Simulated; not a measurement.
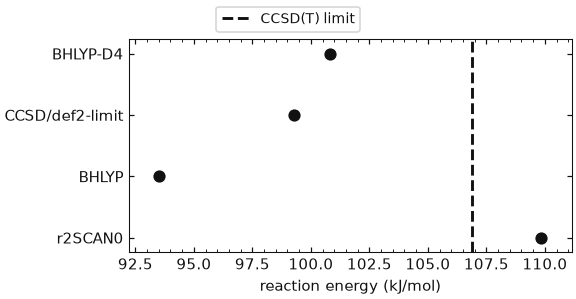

Electronic reaction energy of GeHSF ([F][Ge][SH]) [singlet] + H₂ ([H][H]) → GeHF ([F][GeH]) [singlet] + H₂S (S) (SMILES in brackets) at several levels (functionals in def2-TZVPP unless a basis is named), isolated molecules at PBE0-D4 triple-zeta geometries, minima by their frequencies, no zero-point or thermal terms. The line is frozen-core CCSD(T) at the basis limit (MP2 extrapolated from triple and quadruple zeta, plus CCSD(T) less MP2 in a smaller set). No dispersion term is added to BHLYP and r2SCAN0. The limit lies 7.0 kJ/mol from CCSD(T)/def2-TZVPP, so the line itself is uncertain by a part of that.

**What do zero-point energy and temperature add?**

Zero-point change 3.3 kJ/mol; at 298.15 K and 1 bar the CCSD(T) limit plus thermal terms gives an enthalpy of reaction of 108.2 and a free energy of 98.7 kJ/mol (harmonic PBE0-D4 modes, ideal gas).

**What range do the values span, the line included?**

From 93.5 kJ/mol (BHLYP) to 109.8 kJ/mol (r2SCAN0).

Known limits of this run: no scalar relativity up to krypton; outer-core shells are correlated without core-valence functions, which makes the correlated values less sure.
